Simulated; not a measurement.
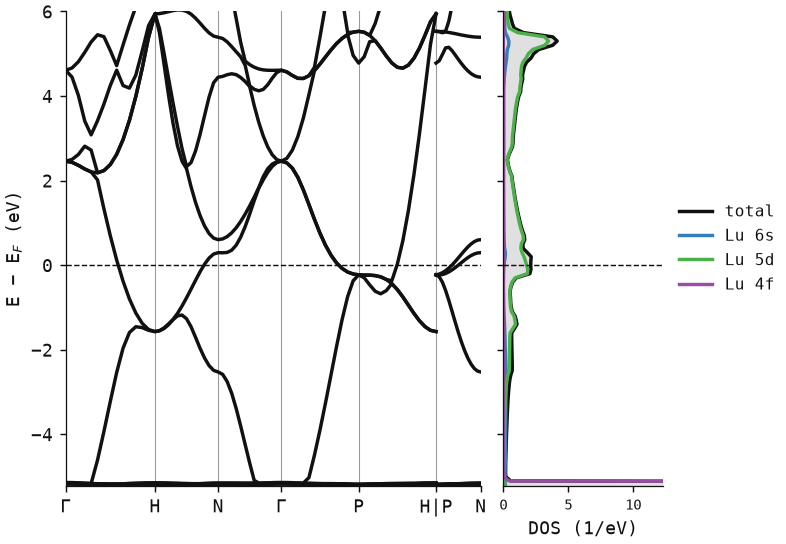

Band structure and density of states. Energies are counted from the Fermi level. The partial curves are projected on Löwdin-orthogonalised atomic shells.

System: Lu, space group Im-3m, 1 atom in the cell, bcc type.

Level of theory: DFT r2SCAN, scalar-relativistic, plane waves, PAW, no spin polarisation, 16×16×16 k mesh, 600 eV cutoff.

Metal, semiconductor or insulator?

A metal: 2 bands cross the Fermi level along this path.

Which states dominate at the Fermi level?

By projected weight, the states within 0.3 eV of the Fermi level are Lu 5d almost alone.

Where is the centre of the Lu 4f band?

Over the range shown, the centre of the Lu 4f weight lies 5.2 eV below the Fermi level, and the shell is essentially full.

Spin-orbit coupling is left out, which matters for Lu. The run has no spin polarisation, and a density of states this high at the Fermi level may favour a magnetic state.

The r2SCAN single point behind this took 24 s (wall time) on 2 threads (processor not recorded). The program was a development build.
